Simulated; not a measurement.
The input:

```
crystal:
  lattice:
    - [3.988382, 0.0, 0.0]
    - [-1.943291, 6.401254, 0.0]
    - [0.0, 0.0, 25.3058198]
  atoms:
    - { symbol: Mn, position: [0.000468, 0.004564, 0.54481926], spin: 4.5 }
    - { symbol: Sb, position: [0.30915, 0.595353, 0.66410889] }
    - { symbol: Sb, position: [0.700546, 0.419644, 0.42666935] }
    - { symbol: S, position: [0.910959, 0.866045, 0.64451085] }
    - { symbol: S, position: [0.081057, 0.154567, 0.44963291] }
    - { symbol: Br, position: [0.353406, 0.738808, 0.52050545] }
    - { symbol: Br, position: [0.636504, 0.276504, 0.57203401] }
    - { symbol: S, position: [0.34718, 0.714889, 0.37342773] }
    - { symbol: S, position: [0.641899, 0.287193, 0.33589111] }
    - { symbol: Mn, position: [0.005309, 0.00041, 0.35570513], spin: -4.5 }
kpoints:
  mp_grid: { grid: [5, 3, 1], shift: [0.0, 0.0, 0.0] }
magnetization:
  spin_polarized: true
scf:
  occupations: { method: fermi_dirac }
  lower_state_search: "off"
  max_iter: 200
hamiltonian:
  pseudopotentials: { kind: paw }
  xc: r2scan
  hubbard:
    projectors: all-electron-ortho-atomic
    sites: [{ species: Mn, l: d, u_eff: 4.71 }]
efield:
  axis: 3
  dipole_correction: true
  amplitude: 0.251
basis:
  ecutwfc: 500
  fft_grid_basis: typed
output:
  forces: true
  stress: true
  eigenvalues: true
  bader: true
  populations: true
  elf: true
  write_potential: true
  volumetric_format: npy
  dos:
    e_range: [-12, 8]
    de: 0.05
    projected: { site_lists: { Br: [Br], Mn: [Mn], S: [S], Sb: [Sb] } }
    method: { smearing: { sigma: 0.1, scheme: gaussian } }
  write_potential_components: true
checkpoint:
  read: saved_state
```

What will the density of states look like?

It is a half-metal: only one spin has states at the Fermi level. The density of states at the Fermi level is about 3.2 per eV and cell (mean within 0.25 eV), or 0.32 per atom. By projected weight, the states within 0.3 eV of the Fermi level are S 3p (65 %) and Sb 5p (25 %). At the Fermi level spin up gives about 0 and spin down about 3.2 states per eV, a polarisation (up − down)/(up + down) of about −1.0. Over the range shown, the centre of the Mn 3d weight lies 0.9 eV below the Fermi level, and about 50 % of the shell is filled.

The atoms aren't at rest in this cell (largest force 1.9 eV/Å), so the relaxed material can differ.

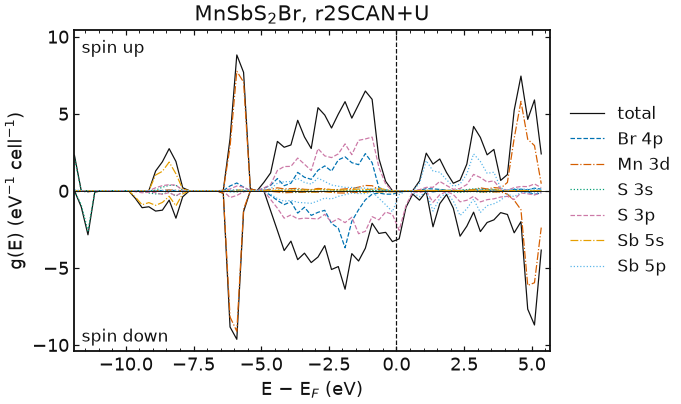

Density of states. Energies are counted from the Fermi level. The partial curves are projected on Löwdin-orthogonalised atomic shells. Spin-down states are drawn negative.

Run time: the run behind this (10 atoms in its input) needed 2.5 min on 4 threads (processor not recorded). The program was a development build.
